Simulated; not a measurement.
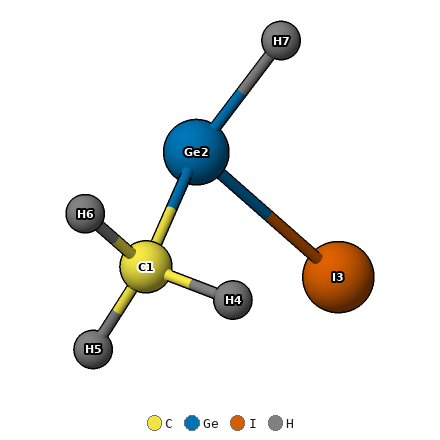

The system is CH₄GeI, SMILES [CH3][GeH][I], spin multiplicity 2; the picture shows the reference structure. Coordinates scanned: (1) umbrella angle at Ge2 (between each of its bonds and their common axis; 90 is planar); (2) change of the bonds Ge2–C1, Ge2–I3, Ge2–H7, all alike. Nothing is relaxed (all other coordinates rigid). The grid has 11 × 11 points. Points are written as (first, second). Energies: kcal/mol, counted from the lowest grid point. Energies and slopes of some neighbouring points disagree (a jump in structure or state, or too coarse a mesh). Computed with an electronic-structure code, UKS PBE-D4/def2-SVP.

Its coordinates:

```xyz
7

C    -0.8029    0.3877   -0.2681
Ge    0.7284   -0.8709   -0.2312
I     1.4002   -1.2407    2.2095
H    -0.4903    1.3440    0.1975
H    -1.6585   -0.0332    0.2920
H    -1.0990    0.5681   -1.3206
H     1.9835   -0.2231   -0.9248
```

Range: umbrella angle at Ge2 (between each of its bonds and their common axis; 90 is planar) from 57.2 to 122.8°; change of the bonds Ge2–C1, Ge2–I3, Ge2–H7, all alike from −0.224 to 0.346 Å.

> Predict the map.

The lowest grid point is at (109.7°, 0.004 Å). Some other grid points that lie below all their computed neighbours, which need not make them true minima: (70.3°, 0.004 Å) (0.8 kcal/mol higher). The highest grid point, (57.2°, −0.224 Å), lies 52.8 kcal/mol above the lowest.

```
second ↓, first →  57.2  63.7  70.3  76.9  83.4  90.0  96.6  103.1  109.7  116.3  122.8
            0.346  33.7  30.6  30.7  34.2  40.7  48.2  40.7   34.1   30.5   30.3   33.2
            0.289  27.2  23.5  23.4  27.0  34.0  43.7  34.0   26.8   23.1   23.0   26.5
            0.232  21.3  16.9  16.6  20.2  27.6  36.2  27.5   20.1   16.3   16.4   20.5
            0.175  16.3  11.2  10.6  14.2  21.6  28.6  21.5   14.0   10.1   10.5   15.3
            0.118  12.6   6.6   5.6   9.1  16.3  22.0  16.1    8.8    5.1    5.8   11.4
            0.061  10.7   3.7   2.2   5.4  12.1  16.9  11.9    5.0    1.5    2.7    9.2
            0.004  11.0   2.9   0.8   3.7   9.8  13.7   9.5    3.2    0.0    1.7    9.2
           −0.053  14.4   5.1   2.2   4.6  10.0  13.2   9.6    3.9    1.2    3.6   12.2
           −0.110  21.8  11.0   7.3   9.0  13.6  16.3  13.2    8.1    6.0    9.2   19.1
           −0.167  34.1  21.7  16.9  17.9  21.8  23.9  21.2   16.9   15.4   19.5   30.9
           −0.224  52.8  38.5  32.6  32.7  35.7  37.4  35.0   31.4   30.7   35.8   49.0
```

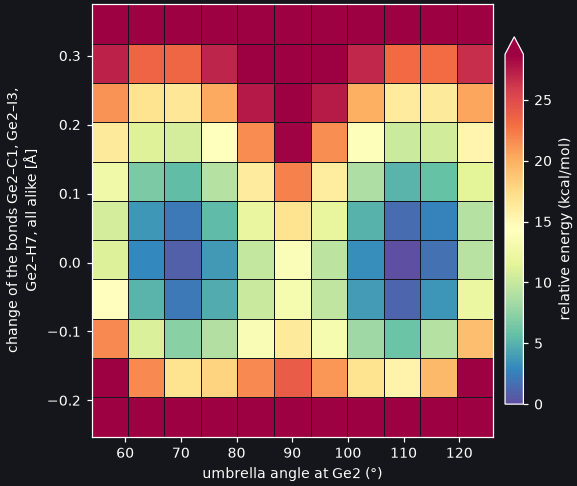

Drawn: one coloured cell a grid point, one colour for all values above the top of the scale.

Time for the 121 points that were run: 25 min on 1 thread of Arm Neoverse N1 (shared host).
